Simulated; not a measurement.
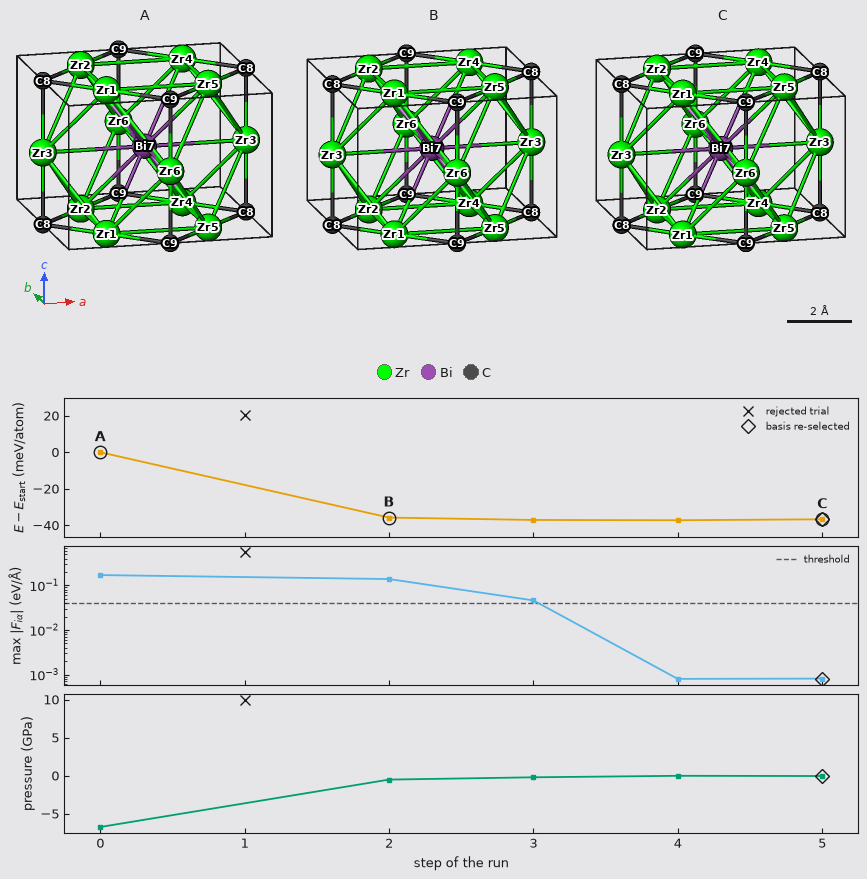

Frames of a relaxation of crystalline Zr$_{6}$BiC$_{2}$ (a generated structure, set up in P4/mmm) (coarse preliminary run), marked on the history of the run. Style: ball-and-stick. Shown: the cell of the calculation, slightly off an axis.

Method: DFT PBE, scalar-relativistic, plane waves, PAW. Set-up: plane-wave cutoff 420 eV; k-point mesh 4 × 4 × 4; occupations gaussian; smearing width 0.1 eV; no spin polarisation; cell and atoms relaxed; force threshold 0.04 eV/Å; at most 70 steps.

**Describe the path.**

The largest moves relative to the cell, 0.050 Å, are those of Zr1, Zr2, Zr4 and Zr5. Zr1 goes along [−1 −1 0]. Bi and C stay in place. The drawn cell changes as follows: a = b 6.605 → 6.446 Å (−2.4 %), c 4.670 → 4.580 Å (−1.9 %); the volume changes by −6.6 %. Near-neighbour distances that change, for instance: Zr1–Zr2 3.302 → 3.152 Å, Zr3–Bi7 3.302 → 3.223 Å, Zr1–Zr3 3.302 → 3.231 Å, Zr1–C8 2.335 → 2.279 Å. Bond angles that change, for instance: Zr1–C8–Zr5 90.0° → 87.5°, Zr1–C8–Zr2 90.0° → 92.5°. The space group stays P4/mmm (No. 123). After 3 accepted moves (5 points after the start) the energy has fallen by 36.7 meV per atom. The largest force component goes from 0.17 to 0.00081 eV/Å. Pressure: −6.74 GPa at the start and −0.04 GPa at the end. The line search rejected the trial step at point 1 of the run, counted from 0. At 1 point the geometry stayed and the basis and grid were re-selected for the new cell (energy shift of 0.5 meV per atom at most each time). The run took 80 s on 1 thread of Arm Neoverse V2 (shared host), peak memory 0.53 GiB. Energy changes below include the shifts from bases selected anew. From step 0 to 2: Zr atoms move most (0.02 Å), volume −6.1 %, energy −35.8 meV per atom. From step 2 to 5: Zr atoms move most (0.03 Å), volume −0.6 %, energy −0.9 meV per atom.
